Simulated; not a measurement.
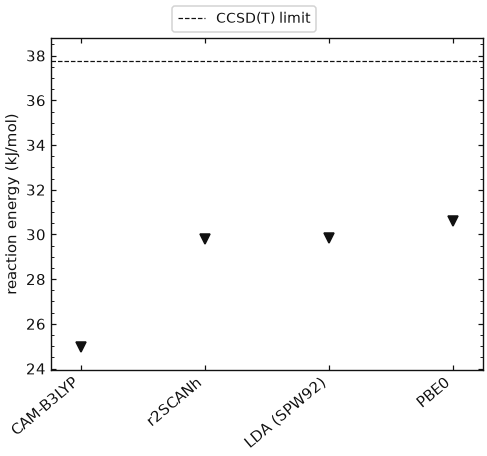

Electronic reaction energy of CH₂BClF₂ (FBC(F)Cl) + H₂O (O) → CH₂ClFO (OC(F)Cl) + BH₂F (BF) (SMILES in brackets) at several levels (functionals in def2-TZVPP unless a basis is named), isolated molecules at PBE0-D4 triple-zeta geometries, minima by their frequencies, no zero-point or thermal terms. The line is frozen-core CCSD(T) at the basis limit (MP2 extrapolated from triple and quadruple zeta, plus CCSD(T) less MP2 in a smaller set). The limit lies 5.1 kJ/mol from CCSD(T)/def2-TZVPP, so the line itself is uncertain by a part of that.

> Which level comes closest to the line (CCSD(T) limit), and which misses most?

Closest PBE0 (30.6 kJ/mol), against 37.7 kJ/mol; farthest CAM-B3LYP (25.0 kJ/mol).

> What range do the values span, the line included?

From 25.0 kJ/mol (CAM-B3LYP) to 37.7 kJ/mol (CCSD(T) limit).

Known limits of this run: one conformer of each flexible molecule.
